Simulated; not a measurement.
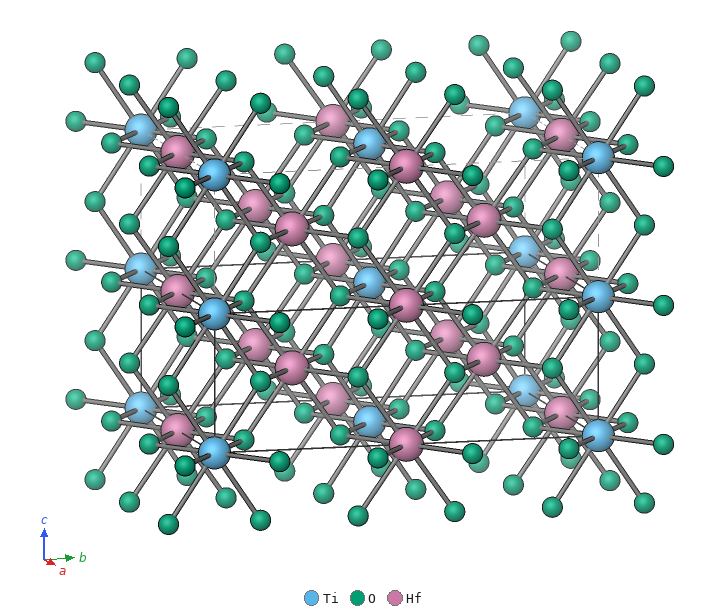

View slightly off an axis, drawn as a ball-and-stick model. The conventional unit cell (solid box) is repeated to 1×1×2 cells. Some neighbours outside the box are added.

Hf$_{3}$TiO$_{8}$, space group Cmmm (No. 65), a = 7.05 Å, b = 10.00 Å, c = 3.54 Å, α = 90.00°, β = 90.00°, γ = 90.00°.

The numbers come from difference of finished runs, DFT, PBE0, plane waves, PAW, using a kinetic-energy cutoff of 420 eV.

> Metal or not?

An insulator at this level, with a gap of 3.97 eV.

Source of the structure: a structure type filled with these elements by a generator (whether the compound takes this form wasn't checked). Earlier steps of the study may have refined or changed the cell and positions. It was run through an electronic-structure code as a DFT input.
